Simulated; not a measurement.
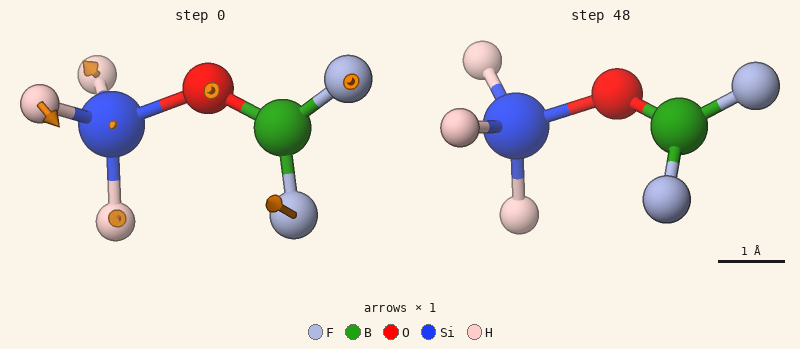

The structure of BSiH3OF2 before (left) and after (right) a relaxation, at one scale. The orange arrows give the displacements, at their true length.

Style: ball-and-stick. Shown at a tilt.

The start comes from PBE-D4/def2-SVP.

Theory: RKS PBE0-D4/def2-TZVP.

Input file:
```yaml
crystal:
  periodic: [false, false, false]
  atoms:
    - {symbol: F, position_ang: [1.561413, -1.839383, 1.414685]}
    - {symbol: B, position_ang: [0.609537, -1.309031, 0.648545]}
    - {symbol: F, position_ang: [-0.318805, -2.133881, 0.150358]}
    - {symbol: O, position_ang: [0.605790, 0.019222, 0.399594]}
    - {symbol: Si, position_ang: [-0.389119, 1.070062, -0.484356]}
    - {symbol: H, position_ang: [-1.055325, 1.996449, 0.488117]}
    - {symbol: H, position_ang: [0.495257, 1.843503, -1.414380]}
    - {symbol: H, position_ang: [-1.416648, 0.295959, -1.258363]}
basis:
  gaussian: {orbitals: def2-TZVP}
hamiltonian: {xc: pbe0, dispersion: d4}
relax: {f_tol: 0.005, max_steps: 150}
```

### Summarise the run.

The atom that moves furthest after the best rigid fit is F3 (0.91 Å). Largest moves by element: F 0.91 Å, H 0.50 Å, O 0.38 Å, Si 0.11 Å, B 0.07 Å. Some distances before and after: O4–Si5 1.696 → 1.661 Å, Si5–H6 1.499 → 1.483 Å, F1–B2 1.332 → 1.319 Å, B2–O4 1.351 → 1.339 Å. Among other motions, groups turn about O4–Si5 by about 55°. The energy falls by 4.30 kJ/mol in 40 accepted moves (48 points after the start). The largest force component goes from 0.56 to 0.0029 eV/Å. The line search rejected the trial steps at points 11, 17, 20, 21, 27, 35, 36, 42 of the run, counted from 0. The forces were under the threshold at step 22 (counted from 0), but the run went on from there. The run took about 3 core-minutes on a shared host.
